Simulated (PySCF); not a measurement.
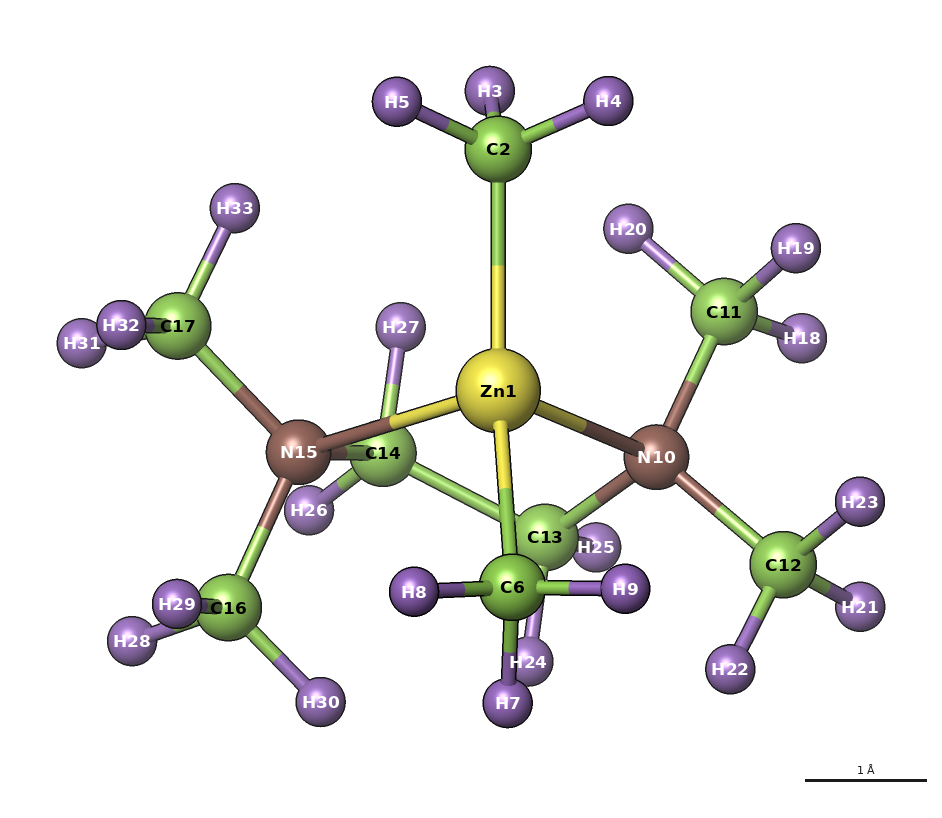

Numbered structure. Computed geometry: PBE0-D3(BJ)/def2-SVP optimisation. No frequency run is at hand to confirm it as a minimum.

What are the angles Zn1–C2–H5, Zn1–C6–H7, Zn1–C6–H8, Zn1–C6–H9, C2–Zn1–C6, C2–Zn1–N15, C6–Zn1–N10, N10–C13–C14, C11–N10–C13, C13–C14–N15, N15–C14–H27, C16–N15–C17?

| angle | degrees |
| --- | --- |
| Zn1–C2–H5 | 111.5 |
| Zn1–C6–H7 | 115.0 |
| Zn1–C6–H8 | 111.8 |
| Zn1–C6–H9 | 111.3 |
| C2–Zn1–C6 | 143.9 |
| C2–Zn1–N15 | 103.3 |
| C6–Zn1–N10 | 103.2 |
| N10–C13–C14 | 112.5 |
| C11–N10–C13 | 112.4 |
| C13–C14–N15 | 112.6 |
| N15–C14–H27 | 107.7 |
| C16–N15–C17 | 110.8 |

The PBE0-D3(BJ)/def2-SVP geometry optimisation behind this (33 atoms in its input) took 3.5 min of wall time on 2 threads of Intel Xeon 6975P-C, with a peak memory of 2.4 GiB. The host was shared with other jobs, which can slow a run.
